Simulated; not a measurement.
# CH$_{5}$FGaN: what the fields show

```xyz
9

Ga   -0.9413   -1.1882    0.6045
F    -1.3531   -2.7702   -0.1173
N     0.1555   -0.2103   -0.4706
C     0.6950    1.1185   -0.2234
H     0.4377   -0.6158   -1.3627
H    -1.5138   -0.8014    2.0004
H     0.3558    1.4886    0.7553
H     1.7994    1.1257   -0.2069
H     0.3648    1.8531   -0.9794
```

Theory: RKS PBE/def2-mTZVP.

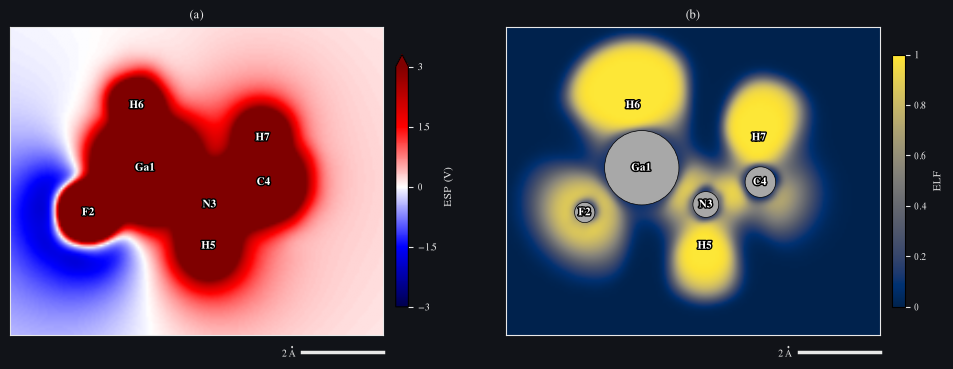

Figure 1. (a) molecular electrostatic potential; (b) ELF on the plane of atoms Ga1, N3 and H5. Grey discs cover the atomic cores in the ELF map.

Q: What do the fields say about this system?

A:
- The plane passes through Ga, F, N, C and H nuclei.
- C–N (1.46 Å): the ELF peaks at about 0.90 between the atoms, as expected for a shared electron pair.
- Ga–F (1.79 Å): the ELF peaks at about 0.85 in the valence shell of F, 0.5 Å from its nucleus, and is about 0.20 at the midpoint.
- Ga–N (1.82 Å): the ELF peaks at about 0.85 in the valence shell of N, 0.6 Å from its nucleus, and is about 0.30 at the midpoint.
- N–H (1.02 Å): the ELF climbs to about 1 towards the hydrogen, as it does in any bond to H; a covalent bond by its length.
- C–H (1.10 Å): the ELF climbs to about 1 towards the hydrogen: a covalent bond by its length.
- The ELF also peaks beside F2, away from the bonds: lone-pair regions.
- In this plane, outside the dense part of the molecule, the potential is most negative (−1.8 V) near F2.

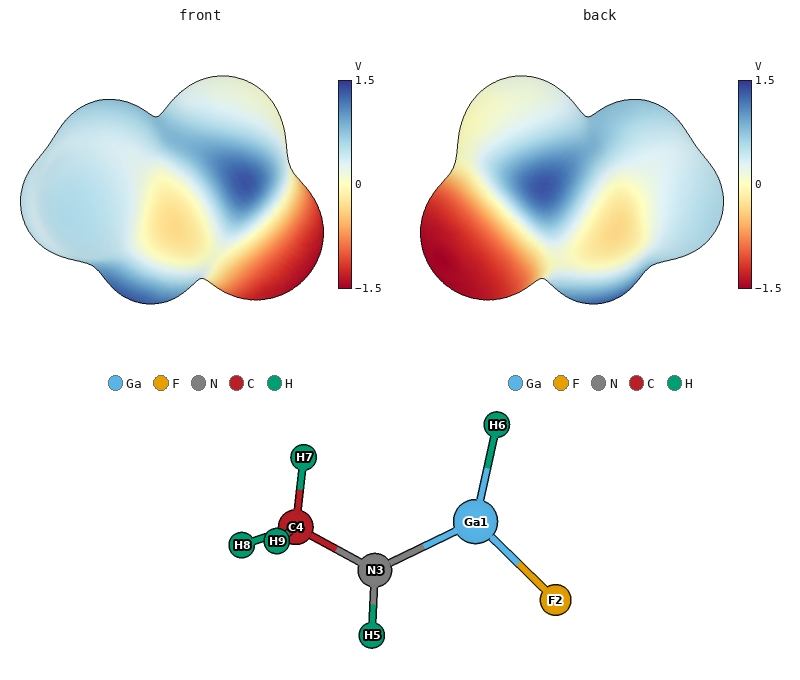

Figure 2. The electrostatic potential painted on the density surface at 0.001 e/bohr³, seen from the front and from behind; the colour scale runs from red (negative) to blue (positive). The bare structure is drawn below in the same view.

Q: Where is the surface potential most negative and most positive?

A: The most negative region (about −1.5 V) lies over F2, the most positive (about +1.3 V) over Ga1 and H5.

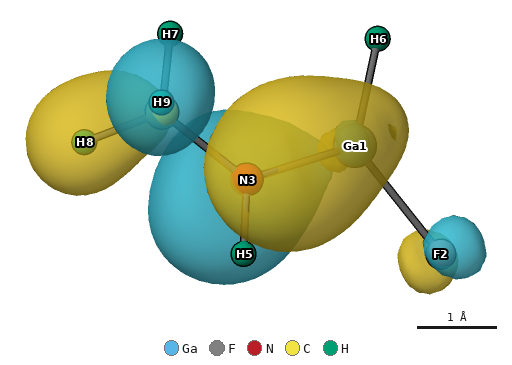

Figure 3. The HOMO at ±0.1 Å⁻³ᐟ² (yellow and cyan are the two phases), seen at a tilt.

Q: Describe this orbital and give its energy.

A: Its weight (Hirshfeld) is mainly on N3 (about 60 %), Ga1 (about 15 %) and C4 (about 10 %). Its energy is −5.68 eV.

Timing: the PBE/def2-mTZVP relaxation behind this (9 atoms in its input) needed 25 s on 2 threads of Intel Xeon Platinum 8488C (Sapphire Rapids), with a peak memory of 0.21 GiB. Launch command: `dft run input.yaml --threads 2 --pin off --max-ram 3072MiB --backend cpu --events-out ev --progress --plain --runs-dir out`. The host was shared with other jobs. The program was a development build.
